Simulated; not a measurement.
# States layer by layer in Si/Mo(110)

The density of states of Si/Mo(110), projected onto the atoms of each layer (PBE, 6 × 6 k-points in the plane). Symbols along the top name the layers, the dashed line is the Fermi level. The brightest or darkest 1 % of values share one colour.

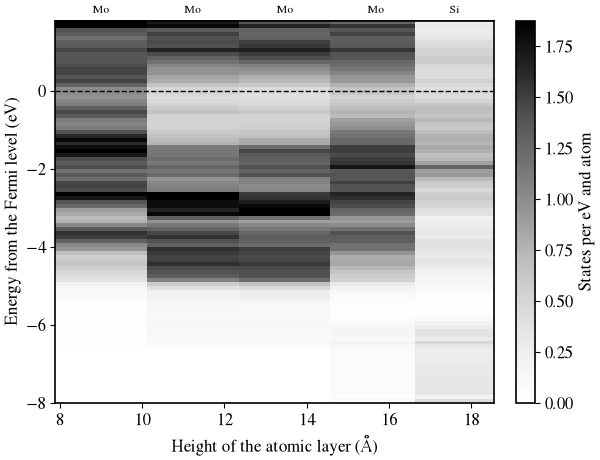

Within 1 eV of the Fermi level the Mo layer at 9.0 Å has the most states, 1.26 per eV and atom, and the Si layer at 17.6 Å the fewest, 0.55. There is one Si atom to 14.0 Å² of surface. Si sits on the upper face alone, in hollows; whether it would rather sit elsewhere isn't told here. The lower face is bare. Only some of the empty bands were computed, so the map stops below the last of them and may lack states near its top.

Measured cost: 7.2 min on 4 threads of Arm Neoverse V1, shared host (relaxation of atoms and DOS, PBE, SiMo8, 18 atoms, k-mesh 6×6×1, cutoff 420 eV).
